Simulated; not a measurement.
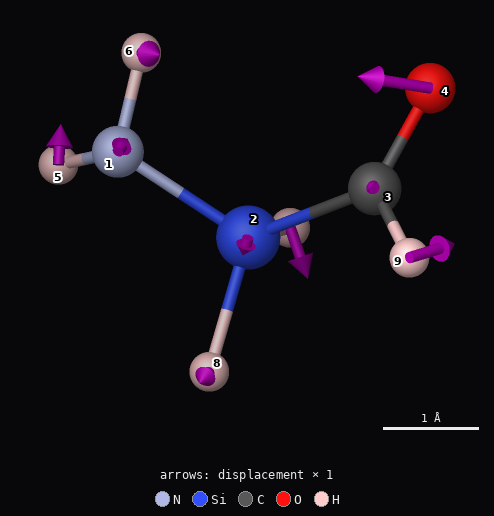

A relaxation of CH₅NOSi. The starting structure is drawn; purple arrows show the displacements, at their true length. The two geometries are superimposed by the best rigid fit.

The picture is a ball-and-stick view, seen at a tilt.

The run was meant to prepare an end point of a later path (torsion) calculation, from a guessed geometry; whether the relaxed structure still is that end point isn't judged here.

Method: RKS PBE-D4/def2-SVP. Set-up: no spin polarisation; force threshold 0.015 eV/Å; at most 40 steps.

> Describe the change and its energy.

The largest move after the best rigid fit is that of the O atom, 0.90 Å. By element the largest moves are O 0.90 Å, H 0.73 Å, N 0.25 Å, Si 0.23 Å, C 0.11 Å. Some distances before and after: C–Si 1.857 → 1.946 Å, N–Si 1.647 → 1.729 Å, H–N 1.074 → 1.027 Å, H–N 1.058 → 1.020 Å. Bond angles that change, for instance: Si–N–H 111.1° → 124.4°, N–Si–C 113.3° → 100.8°, H–N–H 100.9° → 112.5°. Among other motions, groups turn about C–Si by about 60°. The energy falls by 14.9 kcal/mol in 17 accepted moves (20 points after the start). Largest force component: 4.2 eV/Å at the start, 0.0067 eV/Å at the end. The line search rejected the trial steps at points 8, 11, 19 of the run, counted from 0.

The PBE-D4/def2-SVP relaxation behind this (9 atoms in its input) took 56 s on one thread of Intel Xeon Platinum 8259CL (Skylake/Cascade Lake), with a peak memory of 0.16 GiB. Launch command: `dft run input.yaml --threads 1 --pin off --max-ram 2048MiB --backend cpu --events-out ev --progress --plain --runs-dir out`. The host was shared, and the program was a development build.
